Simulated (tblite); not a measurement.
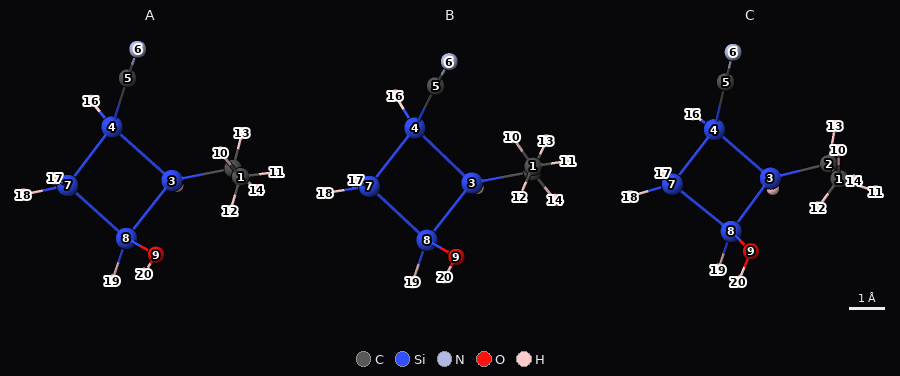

3 geometries from one relaxation of C₃H₁₁NOSi₄, in shuffled order. Style: ball-and-stick. Shown at a tilt.

The calculation used GFN2-xTB geometry optimisation, gas phase (tblite 0.8.0). 

> Put them in the order of the run, from the start to the converged end.

C, A, B. They are steps 0, 41, 136, at +31.2 kcal/mol, +1.36 kcal/mol relative to the last. An H atom moves most after the best rigid fit: 0.98 Å. By element the largest moves are H 0.98 Å, N 0.62 Å, O 0.42 Å, C 0.40 Å, Si 0.34 Å. Near-neighbour distances that change, for instance: Si–Si 2.191 → 2.384 Å, Si–Si 2.191 → 2.364 Å, Si–Si 2.220 → 2.360 Å, Si–Si 2.232 → 2.369 Å. Bond angles that change, for instance: Si–Si–O 118.8° → 105.8°, C–Si–H 111.2° → 99.1°, Si–O–H 111.3° → 123.2°. Groups turn about C–C by about 35°, C–Si by about 30°, O–Si by about 30°. After 136 geometry steps the energy has fallen by 31.2 kcal/mol.

Timing: the GFN2-xTB geometry optimisation behind this (20 atoms in its input) needed 1.5 s of wall time on one thread of Arm Neoverse V2, with a peak memory of 0.18 GiB. The host was shared with other jobs.
